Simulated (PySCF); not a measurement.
## Run report: C8H9N, NMR shielding calculation

- system: C8H9N
- method: GIAO PBE0/3-21G NMR shielding, non-relativistic, gas phase (PySCF 2.14.0)

The geometry comes from this level: GFN2-xTB. Figures and captions count atoms from 1; the log counts them from 0 in places.

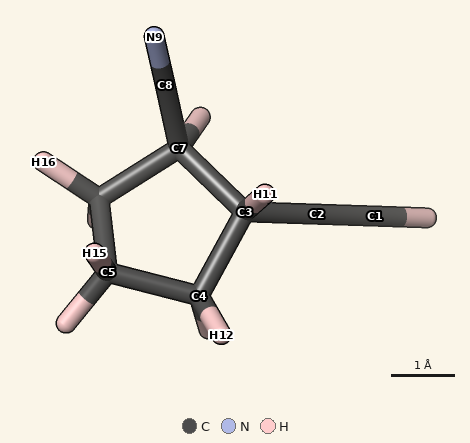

The structure (stick view, seen at a tilt; atoms are numbered from 1 in the order of the input). Bond lengths as drawn: C–C 1.20 to 1.56 Å, C–H 1.05 to 1.10 Å and C–N 1.14 Å.

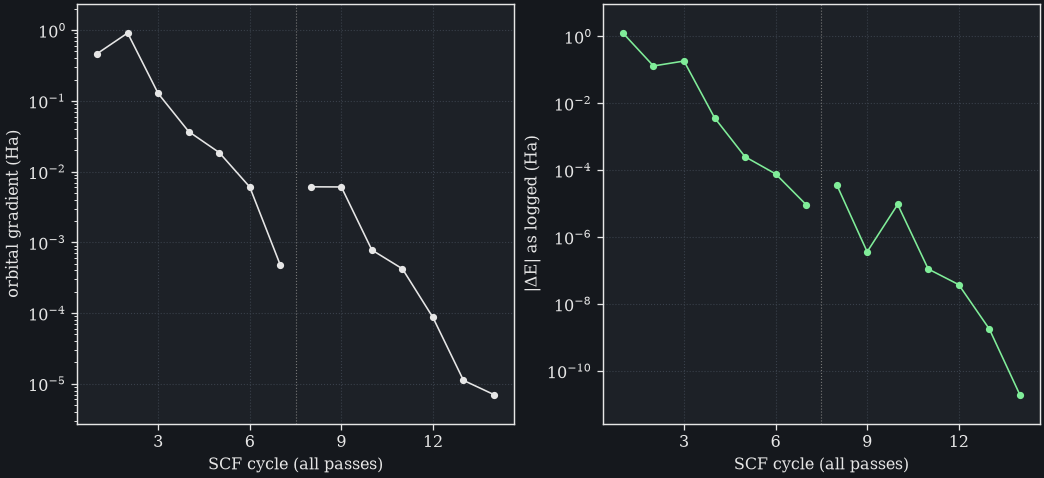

Convergence of the self-consistent field: orbital gradient and size of the energy change against the SCF cycle. The dotted line marks the change from a coarse to the final integration grid. The first 7 cycles use a coarse grid, the final grid takes over at cycle 8, and the field converges after 14 cycles in all.

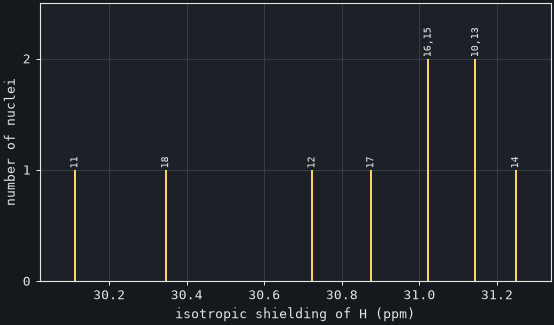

Isotropic shieldings of the hydrogen nuclei in this fixed geometry, labelled by atom number; shielding grows to the right, so chemical shift grows to the left. The least shielded is H11 (30.1 ppm), the most shielded H14 (31.2 ppm).

These pictures come from the run below.

### Input
```
{"job": {"kind": "nmr", "xc": "PBE0", "basis": "3-21G", "pop": false}, "charge": 0, "multiplicity": 1}
C      2.850173     1.392102    -0.800058
C      1.874198     0.897695    -0.315104
C      0.673236     0.295955     0.222383
C      0.610940    -1.221383    -0.040513
C     -0.873083    -1.507911    -0.245377
C     -1.337104    -0.319217    -1.080794
C     -0.609364     0.881735    -0.447026
C     -1.440225     1.505162     0.550989
N     -2.096368     1.976596     1.360430
H      3.715198     1.826012    -1.204041
H      0.639612     0.489733     1.300594
H      1.044829    -1.790277     0.780065
H      1.164767    -1.456641    -0.951708
H     -1.050134    -2.460862    -0.741836
H     -1.393053    -1.512675     0.714702
H     -2.419160    -0.190681    -1.069913
H     -1.011762    -0.437940    -2.115437
H     -0.351460     1.638915    -1.193773
```

The first line tells a small driver script what to run in PySCF; the rest is the geometry in Å.

Command:
```bash
OMP_NUM_THREADS=1 python <driver script> task.json out
```

### Log
```
coarse grid: 15336 points
cycle   1  E = -362.4403835621  dE =  1.245e+00  |g| = 4.646e-01  |ddm| = 4.698e+00
cycle   2  E = -362.3114292131  dE =  1.290e-01  |g| = 9.106e-01  |ddm| = 1.389e+00
cycle   3  E = -362.4925160838  dE = -1.811e-01  |g| = 1.272e-01  |ddm| = 9.457e-01
cycle   4  E = -362.4961792222  dE = -3.663e-03  |g| = 3.682e-02  |ddm| = 1.598e-01
cycle   5  E = -362.4964290081  dE = -2.498e-04  |g| = 1.858e-02  |ddm| = 5.525e-02
cycle   6  E = -362.4965057834  dE = -7.678e-05  |g| = 6.054e-03  |ddm| = 2.043e-02
cycle   7  E = -362.4965150385  dE = -9.255e-06  |g| = 4.776e-04  |ddm| = 7.032e-03
final grid: 149008 points
cycle   8  E = -362.5097559427  dE = -3.673e-05  |g| = 6.090e-03  |ddm| = 2.677e-02
cycle   9  E = -362.5097563028  dE = -3.601e-07  |g| = 6.062e-03  |ddm| = 1.547e-02
cycle  10  E = -362.5097656507  dE = -9.348e-06  |g| = 7.780e-04  |ddm| = 8.423e-03
cycle  11  E = -362.5097657607  dE = -1.101e-07  |g| = 4.217e-04  |ddm| = 1.181e-03
cycle  12  E = -362.5097657982  dE = -3.749e-08  |g| = 8.651e-05  |ddm| = 4.273e-04
cycle  13  E = -362.5097658000  dE = -1.778e-09  |g| = 1.116e-05  |ddm| = 9.061e-05
cycle  14  E = -362.5097658000  dE = -1.933e-11  |g| = 7.010e-06  |ddm| = 1.926e-05
converged SCF energy = -362.5097658000

GIAO shielding tensors (ppm)
atom      isotropic    diamagn.    paramagn.     s11        s22        s33       span
  0 C      141.531     271.206    -129.675     85.794     88.233    250.564    164.770
  1 C      129.967     262.294    -132.327     43.242     49.482    297.177    253.936
  2 C      175.187     228.796     -53.609    151.064    182.163    192.335     41.271
  3 C      174.874     237.621     -62.748    147.525    182.789    194.307     46.782
  4 C      181.127     241.188     -60.061    154.950    193.163    195.268     40.318
  5 C      177.002     239.478     -62.476    151.142    187.419    192.444     41.302
  6 C      175.285     233.031     -57.746    153.432    179.533    192.890     39.458
  7 C       97.526     252.334    -154.807     -6.566      4.067    295.078    301.644
  8 N       22.822     344.330    -321.508   -121.486   -101.091    291.043    412.530
  9 H       31.135      30.039       1.096     26.309     26.383     40.711     14.402
 10 H       30.111      26.621       3.490     26.170     28.644     35.520      9.350
 11 H       30.723      28.947       1.776     25.746     28.571     37.851     12.105
 12 H       31.155      29.262       1.893     25.510     30.453     37.501     11.991
 13 H       31.248      30.887       0.361     25.789     28.167     39.787     13.998
 14 H       31.034      28.259       2.775     26.778     28.549     37.775     10.997
 15 H       31.010      30.232       0.779     25.980     28.852     38.200     12.220
 16 H       30.874      29.367       1.507     26.119     28.505     37.999     11.880
 17 H       30.345      28.511       1.834     26.463     28.332     36.241      9.778
```

### Key numbers

| quantity | value |
| --- | --- |
| outcome | converged |
| total energy | −362.509766 hartree |
| HOMO | −7.87 eV |
| LUMO | 1.16 eV |
| dipole moment | 3.70 D |
| isotropic shielding, C | 97.5 to 181.1 ppm |
| isotropic shielding, N | 22.8 ppm |
| isotropic shielding, H | 30.1 to 31.2 ppm |
| hardware | 1 CPU thread, shared host |
| wall time | 9.9 s |
| peak memory | 0.59 GiB |

### Remarks

Settings chosen away from the usual ones: PBE0/3-21G.

Hardware used: one thread of Arm Neoverse V2. The machine was shared with other jobs.
